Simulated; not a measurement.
# Single-point calculation, with input and output: Ge$_{2}$Si

System: Ge$_{2}$Si (P-3m1, 6 atoms in the cell).
Method: DFT, r2SCAN, plane waves, PAW.

The structure was built on a prototype by a generator. The run did not end well. The geometry comes from this level: r2SCAN. Figures and captions count atoms from 1; the log counts them from 0 in places.

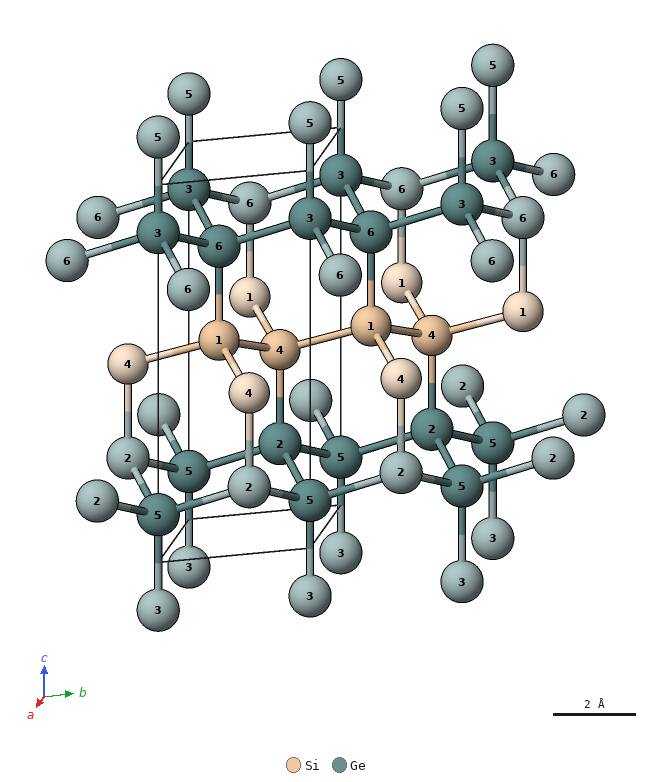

The structure as given in the input (ball-and-stick view of the cell of the calculation, repeated 1 × 2 × 1, seen slightly off an axis; neighbours outside the cell are drawn fainter; atoms are numbered from 1 in the order of the input). An atom can appear more than once, as a periodic image. Near neighbours in the periodic cell (some may lie outside the picture): Si has 1 Ge at 2.40 Å and 3 Si at 2.40 Å; Ge has 3 Ge at 2.43 Å and 1 Si at 2.40 Å; Ge has 4 Ge at 2.43 to 2.45 Å.

The input
```yaml
crystal:
  lattice:
    - [3.9565166715, 0.0, 0.0]
    - [-1.9782583358, 3.426443948, 0.0]
    - [0.0, 0.0, 9.6678821878]
  atoms:
    - { symbol: Si, position: [0.6666666667, 0.3333333333, 0.5380814504] }
    - { symbol: Ge, position: [0.3333333333, 0.6666666667, 0.2133349126] }
    - { symbol: Ge, position: [0.0, 0.0, 0.8734977771] }
    - { symbol: Si, position: [0.3333333333, 0.6666666667, 0.4619185496] }
    - { symbol: Ge, position: [0.0, 0.0, 0.1265022229] }
    - { symbol: Ge, position: [0.6666666667, 0.3333333333, 0.7866650874] }
kpoints:
  mp_grid: { grid: [6, 6, 2] }
hamiltonian:
  xc: r2scan
scf:
  occupations: { method: fixed }
dielectric: {}
```

Hardware: 4 threads of Arm Neoverse V1, 24 GiB of memory available, shared host.

Run as:
```bash
dft run input.yaml --threads 4 --pin off --max-ram 6451MiB --backend cpu --events-out ev --progress --plain --runs-dir out
```

What the program printed
```
Engine: dft, aarch64-unknown-linux-gnu
Pseudopotentials: kind: paw
Pseudopotential: Si, paw, valence charge 4, recommended cutoff 500 eV (meta_gga), Si.paw
Pseudopotential: Ge, paw, valence charge 14, recommended cutoff 500 eV (meta_gga), Ge.paw
Functional definition: r2SCAN
  parameter k0 = 0.174
  parameter k1 = 0.065
  parameter a1 = 4.9479
  exchange = r2scan_x(k0 = k0, k1 = k1, a1 = a1)
  correlation = r2scan_c
Crystal: 6 atoms, lattice volume = 131.065 Å³
Basis set: ecut = 500 eV, 3281 PW (Γ), exchange–correlation on 120×120×288 points (64 copies of the dense FFT grid, shifted against one another)
Bands: 39, of which v1, the nominal top of the filled ones, is band 32 counted from 1 (31 counted from 0)
Symmetry: 12 space group operations
k-points: 26 of 72 (irreducible under 2 space group operations, time reversal used)
Non-local potential: Si, projectors of the file, l = 0: 2, l = 1: 2, l = 2: 2
Non-local potential: Ge, projectors of the file, l = 0: 2, l = 1: 2, l = 2: 3, l = 3: 1
PAW form: soft (Blöchl's): semilocal exchange-correlation on the pseudo side does not see the compensation charge
PAW frozen core: Si, regenerated for the run's functional (the file was generated under x = pbe(κ = 0.804, μ = 0.2195149727645171), c = pbe(β = 0.06672455060314922))
PAW frozen core: Ge, regenerated for the run's functional (the file was generated under x = pbe(κ = 0.804, μ = 0.2195149727645171), c = pbe(β = 0.06672455060314922))
PAW one-centre angular grid: Si, 302 points (default); XC on 160 Gauss nodes
PAW one-centre angular grid: Ge, 590 points (default); XC on 160 Gauss nodes
Initial density: superposition of atomic densities (neutral atoms: chi_scale 0, normalization atom), corrected by the library's trained network
Initial wavefunctions: pseudopotential atomic-orbital guess
Functional: x = r2scan, c = r2scan; τ floored in thin density (d = 2e-4 eV/Å³)
SCF iter   1: F=—  HF=-18489.610985 eV  |F-HF|=—  |Δ(HF+E_count)|=         —  Δρ=6.01e-3  dr2=5.45e-2  dr2_τ=2.00e-2  ethr=1.77e-3  ⟨swp⟩=4.5  Hψ=3457  notcnv=0  defer=118
preconditioner: auto → Resta (q_TF=auto, 2.421 Å⁻¹)  ε∞=2.5  [insulator: Δε(μ)=0.739 eV  Ē_g=21.173 eV  n_scr=36 (ndim 8)  ℏωp=25.9 eV  f_vac=0.020  ε∞_Penn≈2.5]
SCF iter   2: F=—  HF=-18489.637638 eV  |F-HF|=—  |Δ(HF+E_count)|=   2.67e-2  Δρ=1.83e-3  dr2=4.55e-3  dr2_τ=9.36e-5  ethr=8.51e-5  ⟨swp⟩=2.7  Hψ=2147  notcnv=0  defer=126
SCF iter   3: F=—  HF=-18489.636872 eV  |F-HF|=—  |Δ(HF+E_count)|=   7.66e-4  Δρ=1.27e-3  dr2=1.07e-3  dr2_τ=9.29e-6  ethr=7.11e-6  ⟨swp⟩=2.4  Hψ=1860  notcnv=0  defer=128
SCF iter   4: F=—  HF=-18489.636909 eV  |F-HF|=—  |Δ(HF+E_count)|=   3.67e-5  Δρ=2.35e-4  dr2=1.06e-4  dr2_τ=1.18e-6  ethr=1.67e-6  ⟨swp⟩=2.8  Hψ=1795  notcnv=0  defer=128
SCF iter   5: F=—  HF=-18489.636866 eV  |F-HF|=—  |Δ(HF+E_count)|=   4.30e-5  Δρ=4.36e-5  dr2=4.01e-6  dr2_τ=4.06e-8  ethr=1.65e-7  ⟨swp⟩=2.0  Hψ=1791  notcnv=0  defer=101
SCF iter   6: F=—  HF=-18489.636868 eV  |F-HF|=—  |Δ(HF+E_count)|=   2.69e-6  Δρ=1.34e-5  dr2=1.89e-7  dr2_τ=2.38e-9  ethr=6.27e-9  ⟨swp⟩=2.0  Hψ=1800  notcnv=0  defer=63
SCF iter   7: F=—  HF=-18489.636868 eV  |F-HF|=—  |Δ(HF+E_count)|=   1.20e-7  Δρ=3.63e-6  dr2=2.00e-8  dr2_τ=2.41e-10  ethr=2.95e-10  ⟨swp⟩=2.0  Hψ=1793  notcnv=0  defer=63
SCF iter   8: F=—  HF=-18489.636868 eV  |F-HF|=—  |Δ(HF+E_count)|=  6.55e-10  Δρ=1.10e-6  dr2=1.77e-9  dr2_τ=1.90e-11  ethr=3.12e-11  ⟨swp⟩=2.0  Hψ=1793  notcnv=0  defer=63
SCF iter   9: F=-18489.636868 eV  HF=-18489.636868 eV  |F-HF|=7.64e-11  |Δ(HF+E_count)|=  7.60e-10  Δρ=2.89e-7  dr2=9.41e-11  dr2_τ=1.13e-12  ethr=1.00e-12  ⟨swp⟩=8.0  Hψ=3894  notcnv=0
SCF 1 converged in 9 iterations: F = -18489.636868 eV  dr2 = 9.41e-11
  greatest PAW one-centre occupation: 0.998 electrons in one spin orbital (limit 2), on the Ge atom at site 4 (counted from 0), in its partial waves of l = 2
DFPT response loops at Γ: preconditioner auto → Resta (q_TF=auto, 2.421 Å⁻¹)  ε∞=9.0 (no band partly filled); β = 1.00, the filter's whole step (`scf.mixing.beta` (0.50) is not read by the response loops at its default; to damp them type it under 1.00, their step now; it binds the ground state too); Broyden in place of MSR1
── the response to a field inside a basis, on 14×14×6 k-points: an SCF that follows is theirs, and a resumed run solves both again ──
Bands: 33, of which v1, the nominal top of the filled ones, is band 32 counted from 1 (31 counted from 0)
k-points: 315
Initial density: handed on by an earlier stage of this run
Initial wavefunctions: pseudopotential atomic-orbital guess (no wavefunctions were taken with the density)
Eigensolver: Dense (315 Hₖ)
SCF iter   1: F=—  HF=-18489.528451 eV  |F-HF|=—  |Δ(HF+E_count)|=         —  Δρ=5.87e-4  dr2=3.21e-4  dr2_τ=1.07e-5  ethr=1.00e-1
preconditioner: auto → Resta (q_TF=auto, 2.421 Å⁻¹)  ε∞=2.8  [insulator: Δε(μ)=0.675 eV  Ē_g=19.423 eV  n_scr=36 (ndim 8)  ℏωp=25.9 eV  f_vac=0.019  ε∞_Penn≈2.8]
SCF iter   2: F=—  HF=-18489.528487 eV  |F-HF|=—  |Δ(HF+E_count)|=   3.66e-5  Δρ=3.57e-4  dr2=1.21e-4  dr2_τ=1.02e-6  ethr=5.02e-7
SCF iter   3: F=—  HF=-18489.528521 eV  |F-HF|=—  |Δ(HF+E_count)|=   3.40e-5  Δρ=7.09e-5  dr2=6.42e-6  dr2_τ=8.57e-8  ethr=1.89e-7
SCF iter   4: F=—  HF=-18489.528518 eV  |F-HF|=—  |Δ(HF+E_count)|=   2.99e-6  Δρ=1.76e-5  dr2=5.86e-7  dr2_τ=4.86e-9  ethr=1.00e-8
SCF iter   5: F=—  HF=-18489.528519 eV  |F-HF|=—  |Δ(HF+E_count)|=   2.21e-7  Δρ=5.00e-6  dr2=1.42e-7  dr2_τ=1.03e-9  ethr=9.15e-10
SCF iter   6: F=-18489.528519 eV  HF=-18489.528519 eV  |F-HF|=1.48e-9  |Δ(HF+E_count)|=   1.88e-8  Δρ=1.89e-6  dr2=5.59e-9  dr2_τ=6.77e-11  ethr=2.23e-10
SCF 1 converged in 6 iterations: F = -18489.528519 eV  dr2 = 5.59e-9
  greatest PAW one-centre occupation: 0.998 electrons in one spin orbital (limit 2), on the Ge atom at site 5 (counted from 0), in its partial waves of l = 2
DFPT response loops at Γ: preconditioner auto → Resta (q_TF=auto, 2.421 Å⁻¹)  ε∞=9.4 (no band partly filled); β = 1.00, the filter's whole step (`scf.mixing.beta` (0.50) is not read by the response loops at its default; to damp them type it under 1.00, their step now; it binds the ground state too); Broyden in place of MSR1
Step cancelled. What follows is not a result of the run: it is the report of the run's own solve, on kpoints, which converged after 9 SCF iterations.
Free energy (F): -18489.636868 eV
Harris-Foulkes:  -18489.636868 eV  (|F-HF|=7.64e-11)
Internal energy: -18489.636868 eV  (E = F + TS)
E sigma→0 (E₀):  -18489.636868 eV
Fermi energy:    7.733497 eV
--- Per-component energies (eV) ---
  E_band       = -648.103153
  E_kinetic    = 524.937304
  E_local      = -12255.024224  (includes V_loc(G=0)·N_el)
  E_nonlocal   = 1730.404310
  E_hartree    = 5506.311879
  E_xc         = -379.479067
  E_vxc        = -371.194180  (∫ρ·V_xc dr)
  E_paw        = -9176.152287  (= ΣΔE_a)
  E_vpaw       = -1308.971722  (= ΣTr[D̂ρ^β])
  E_aug_tail   = 0.000069  (compensation charges beyond the density's cutoff)
  E_vtau       = 19.122431  (kinetic-family band-sum trace: ∫τ·v_τ [+ j·A + Jᵃ·Aᵃ] dr)
  E_ewald      = -4436.138924
  E_core_change = -4.495929  (= ΣΔE_core)
  E_smearing   = -0.000000  (= −TS)
  E_closure    = -0.000000  (closes the sum)
  Σ components = -18489.636868   (vs F -18489.636868, Δ=0.00e0)
--- Band table (eV; the first three rows and the last of 26) ---
  k-point 0: bands = ["-17.5813", "-17.5813", "-17.5635", "-17.5635", "-17.5603", "-17.4984", "-17.4984", "-17.4741", "-17.4741", "-17.3927", "-17.3927", "-17.3176", "-17.3002", "-17.3002", "-17.2767", "-17.2767", "-17.2590", "-17.2590", "-17.2410", "-17.2410", "-5.4261", "-4.2486", "-3.6823", "1.5219", "1.7456", "6.1646", "6.1646", "6.6834", "6.6834", "7.6581", "7.7335", "7.7335", "8.4729", "8.8280", "9.3882", "10.2434", "10.2434", "10.5161", "11.2988"]
  k-point 1: bands = ["-17.5812", "-17.5812", "-17.5635", "-17.5635", "-17.5603", "-17.4984", "-17.4984", "-17.4741", "-17.4741", "-17.3929", "-17.3925", "-17.3176", "-17.3002", "-17.3002", "-17.2767", "-17.2767", "-17.2590", "-17.2590", "-17.2410", "-17.2410", "-5.2111", "-4.8735", "-3.0043", "-0.0118", "4.5184", "4.9818", "6.0887", "6.0887", "7.0362", "7.0362", "7.3331", "7.3331", "8.5377", "9.3869", "9.4105", "10.6490", "10.6490", "11.3253", "11.3253"]
  k-point 2: bands = ["-17.5932", "-17.5863", "-17.5700", "-17.5640", "-17.5516", "-17.4869", "-17.4858", "-17.4600", "-17.4539", "-17.3952", "-17.3907", "-17.3414", "-17.3169", "-17.3037", "-17.2920", "-17.2853", "-17.2541", "-17.2492", "-17.2324", "-17.2318", "-5.1034", "-3.9286", "-3.3760", "1.4516", "1.7134", "4.3620", "5.0535", "5.1364", "5.5164", "6.4239", "6.9853", "7.1005", "9.5376", "9.8121", "10.1568", "10.7399", "11.2342", "11.6302", "11.9587"]
  k-point 25: bands = ["-17.6017", "-17.6000", "-17.5941", "-17.5403", "-17.5232", "-17.4773", "-17.4494", "-17.4405", "-17.4264", "-17.4023", "-17.3632", "-17.3588", "-17.3414", "-17.3357", "-17.3271", "-17.2969", "-17.2833", "-17.2314", "-17.2181", "-17.2119", "-3.2081", "-2.8484", "-1.4687", "-0.6968", "0.3993", "0.8998", "3.4777", "3.8752", "4.1055", "4.8063", "4.8906", "5.7758", "9.8568", "9.9295", "10.5885", "11.2355", "11.3839", "11.7820", "12.7228"]
End of that report.
Error: SIGTERM received: cancelled by the caller after 1098 completed visits to k-points in the stopped stage of the field's basis
```

Outcome

```json
{"quantity": "outcome", "value": "stopped at the time limit"}
{"quantity": "space group (tolerance 0.01 Å)", "value": "P-3m1 (164)"}
{"quantity": "wall time", "value": "4.4 min (CPU time 17 min)"}
{"quantity": "peak memory", "value": "4.1 GiB"}
```

What went wrong

The run was cut off by its time limit, so the output is incomplete.
